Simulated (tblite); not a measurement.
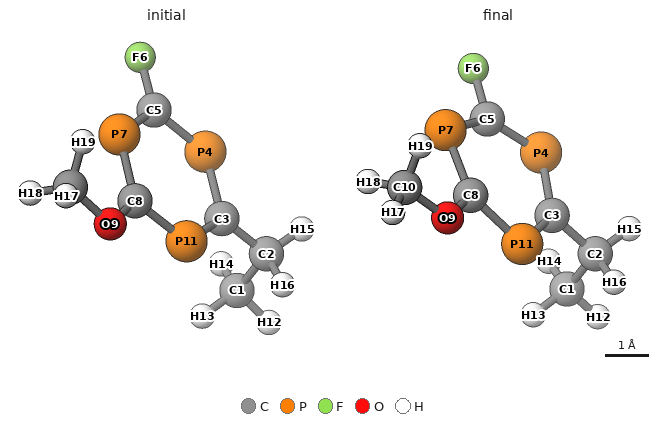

The structure of C$_{6}$H$_{8}$FOP$_{3}$ before (left) and after (right) a relaxation, at one scale.

A ball-and-stick model, seen from a free direction.

Theory: GFN2-xTB geometry optimisation, gas phase in tblite 0.8.0. 

### What changed between the two?

The atom that moves furthest after the best rigid fit is H17 (0.48 Å). Largest moves by element: H 0.48 Å, F 0.30 Å, O 0.23 Å, C 0.22 Å, P 0.18 Å. Among the contacts that change: C10–H17 1.128 → 1.089 Å, C1–H13 1.108 → 1.089 Å, C10–H19 1.116 → 1.097 Å, O9–C10 1.386 → 1.402 Å. Among the angles between lasting bonds that change: P4–C5–P7 119.9° → 139.0°, C5–P7–C8 120.7° → 102.1°, P7–C8–P11 117.8° → 134.9°. Among other motions, torsion angles change about O9–C10 by about 25°. After 70 geometry steps the energy has fallen by 44.3 kcal/mol.

The GFN2-xTB geometry optimisation behind this (19 atoms in its input) took 0.68 s on one thread of Arm Neoverse V2, with a peak memory of 0.18 GiB. The host was shared with other jobs, which can slow a run.
